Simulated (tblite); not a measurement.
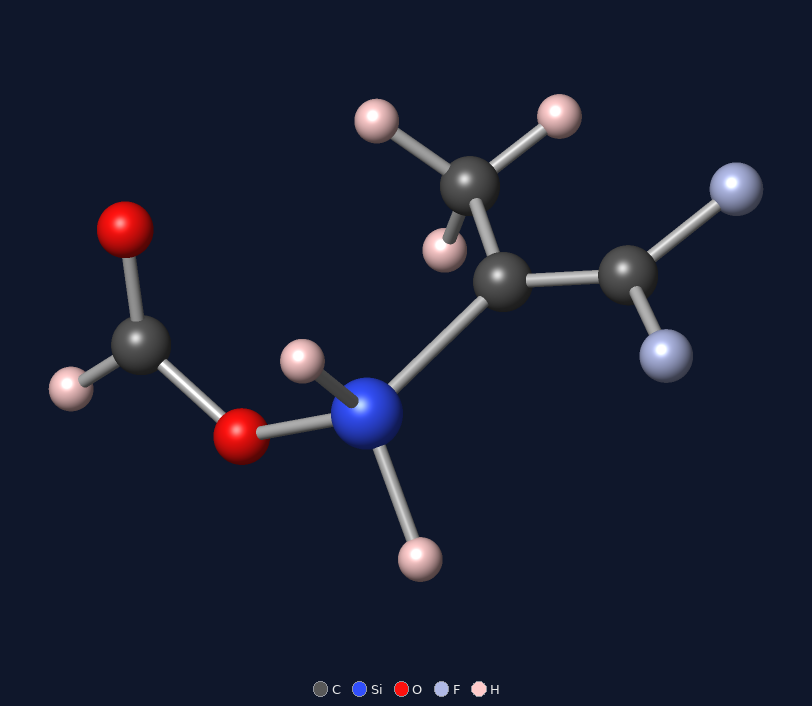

Simulated data, not a measurement (program: tblite).

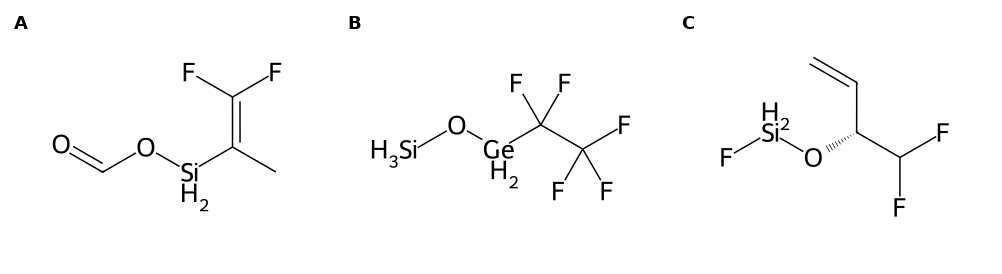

Question: Which structural formula matches the 3D model?

Answer: A, `CC([SiH2]OC=O)=C(F)F`.

Time and hardware: 3 timed runs behind this (inputs of 15 to 16 atoms) took 0.52 to 1.7 s of wall time each, on one thread of various Intel Xeon processors. The hosts were shared, so the times are rough.
